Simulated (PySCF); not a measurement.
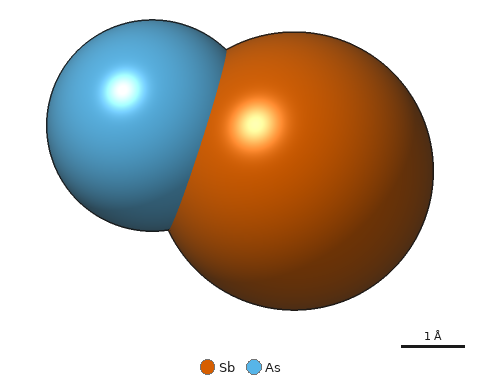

A diatomic species, drawn at its r2SCAN/3-21G bond length. The species is neutral and a spin singlet. Program: PySCF 2.14.0; non-relativistic.

Give the equilibrium distance, the harmonic wavenumber and the dissociation energy to ground-configuration atoms with BLYP/3-21G; r2SCAN/3-21G; wB97X/3-21G.

The species is SbAs.

```
       level  r_e (Å)  ω_e (cm⁻¹)  D_e (eV)
  BLYP/3-21G    2.410         308      3.37
r2SCAN/3-21G    2.374         331      2.67
 wB97X/3-21G    2.325         368      2.63
```

The run warned: spin symmetry breaks on the stretched side.
